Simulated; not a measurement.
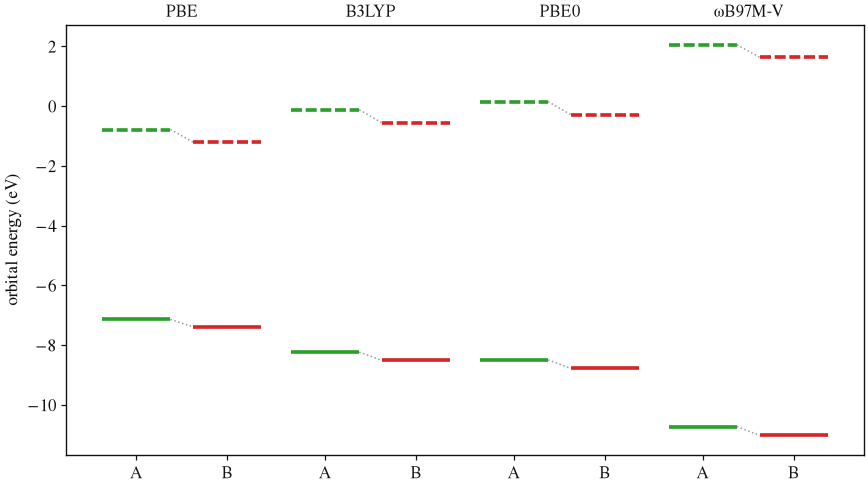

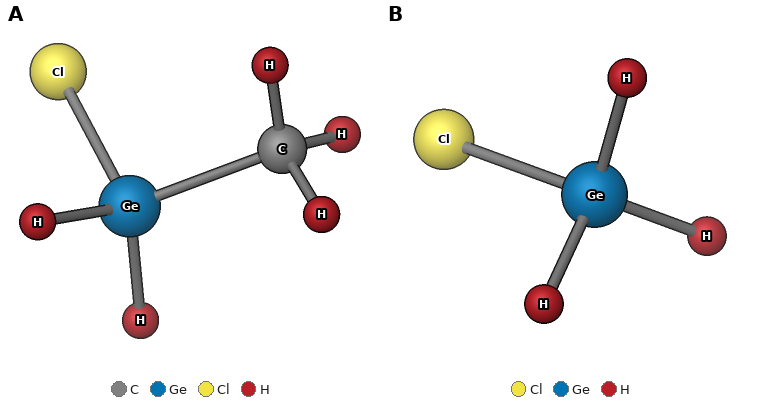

One change: A, CH₅ClGe (SMILES [CH3][GeH2][Cl]), becomes B, GeH₃Cl (SMILES [Cl][GeH3]). CH₃ on Ge is replaced by H. HOMO (solid) and LUMO (dashed) computed in def2-TZVPP at PBE0-D4/def2-TZVP geometries, both minima by their frequencies, gas phase. Empty levels above zero depend strongly on the basis.

### What does the change do to HOMO and LUMO?

PBE: the HOMO falls by 0.25 eV, the LUMO falls by 0.42 eV, and the separation goes from 6.36 to 6.18 eV. B3LYP: the HOMO falls by 0.28 eV, the LUMO falls by 0.44 eV, and the separation goes from 8.11 to 7.95 eV. PBE0: the HOMO falls by 0.28 eV, the LUMO falls by 0.44 eV, and the separation goes from 8.65 to 8.49 eV. ωB97M-V: the HOMO falls by 0.30 eV, the LUMO falls by 0.41 eV, and the separation goes from 12.78 to 12.66 eV.

### Do the functionals agree on the effect?

They agree on the direction for both levels; the HOMO shift lies between −0.30 and −0.25 eV and the LUMO shift between −0.44 and −0.41 eV, while the separations themselves differ by up to 6.5 eV between functionals.
